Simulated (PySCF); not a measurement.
C$_{5}$H$_{6}$Si

Input file:

```
{"job": {"kind": "nmr", "xc": "PBE0", "basis": "pcSseg-1"}, "charge": 0, "multiplicity": 1}
C      3.068174     0.363783     0.380650
C      1.873301     0.265509     0.277756
C      0.496489     0.104694     0.108435
C     -0.527229     0.699416     0.748068
C     -1.772995     0.123432     0.134069
Si    -0.638368    -0.939642    -1.007363
H      4.106355     0.466456     0.488631
H     -0.496127     1.436194     1.537352
H     -2.401509     0.876153    -0.342554
H     -2.398304    -0.405676     0.853668
H     -0.652521    -2.382385    -0.773886
H     -0.656067    -0.608621    -2.430852
```

Command:

```sh
OMP_NUM_THREADS=1 python probes_run.py task.json out
```

Geometry: GFN2-xTB.

All numbers below come from PBE0/pcSseg-1, SCF density, gas phase, non-relativistic (PySCF).

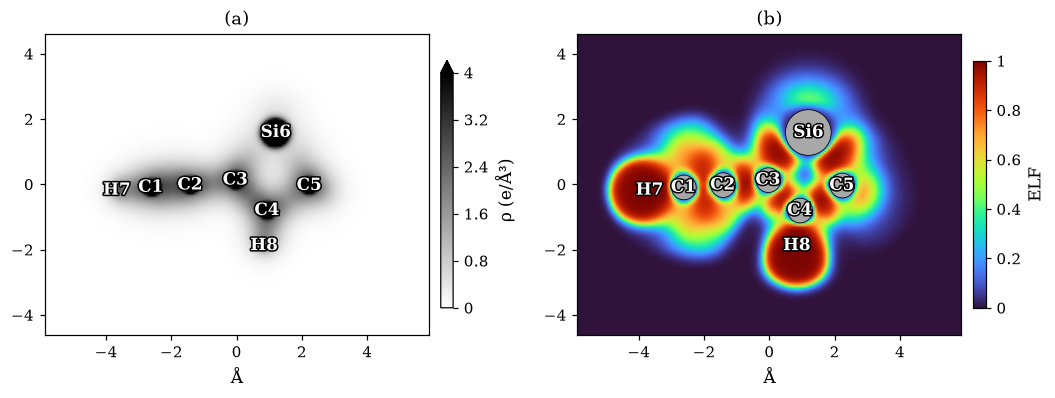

Figure 1. (a) electron density; (b) electron localisation function on the plane of atoms C3, C4 and H8. Grey discs cover the atomic cores in the ELF map.

Describe what can be read from this map.

Answer. Atoms in the plane: C, Si and H.
C–C (1.20 Å): ρ at the midpoint is about 2.7 e/Å³; the ELF peaks at about 0.85 between the atoms; a multiple bond.
C–Si (1.90 Å): the density is about 0.86 e/Å³ at the midpoint; the ELF peaks at about 0.95 between the atoms (localised, covalent bonding).
C–H (1.05 Å): ρ at the midpoint is about 2.1 e/Å³; the ELF climbs to about 1 towards the hydrogen, as it does in any bond to H (an ordinary covalent bond to hydrogen).
C–C (1.35 Å): the density is about 2.2 e/Å³ at the midpoint; the ELF peaks at about 0.90 between the atoms, as expected for a covalent bond.

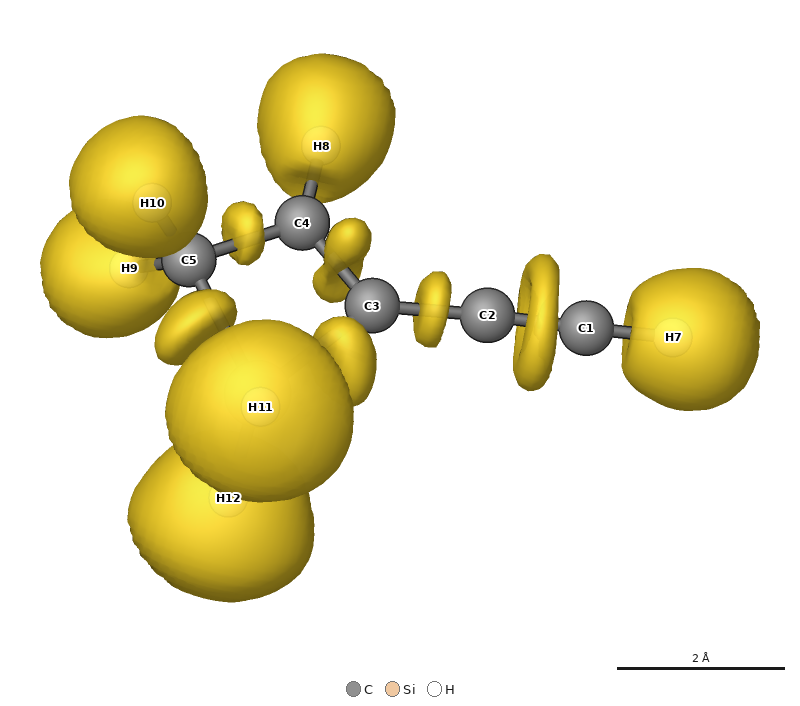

Figure 2. Isosurface of the electron localisation function at 0.85 (yellow), seen at a tilt. Core shells and regions of very low density are left out.

Identify the bonds, lone pairs and shells in this picture.

Answer. The surface consists of four regions between bonded C–C atoms (shared pairs), two regions between bonded C–Si atoms (shared pairs) and six regions around hydrogen nuclei.

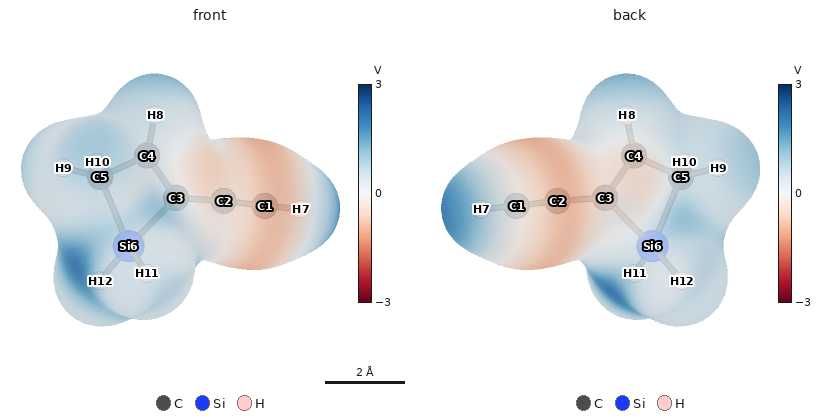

Figure 3. The molecular electrostatic potential painted on the density surface at 0.004 e/bohr³, seen from the front and from behind; the colour scale runs from red (negative) to blue (positive).

Where is the surface potential most negative and most positive?

Answer. The most negative region (about −1.0 V) lies over C1 and C2, the most positive (about +2.2 V) over Si6.

How polar is the molecule by this calculation?

Answer. Its dipole moment is 0.99 D.

Run time: the PBE0/pcSseg-1 NMR shielding run behind this (12 atoms in its input) needed 32 s of wall time on one thread of Arm Neoverse N1, with a peak memory of 0.67 GiB. The host was shared with other jobs.
